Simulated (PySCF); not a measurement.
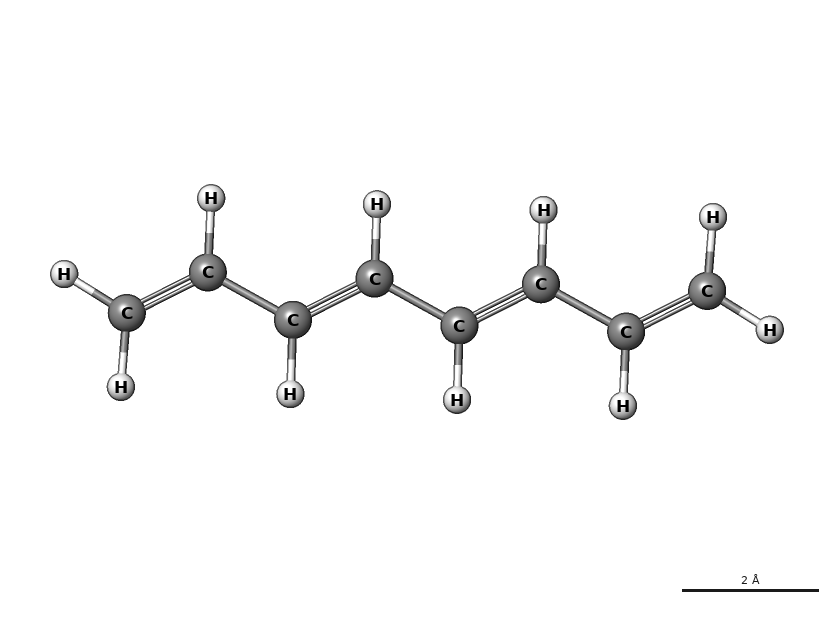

Computed geometry: PBE0-D3(BJ)/def2-SVP optimisation. No frequency run is at hand to confirm it as a minimum.

Which formula does it have?

Answer. C8H10, 18 atoms: 8 carbon and 10 hydrogen.

What is its SMILES?

Answer. C=C/C=C/C=C/C=C

Does it have rings?

Answer. It has no ring.

Name functional groups in it.

Answer. Among them: alkene.

The PBE0-D3(BJ)/def2-SVP geometry optimisation behind this (18 atoms in its input) took 34 s on one thread (processor not recorded).
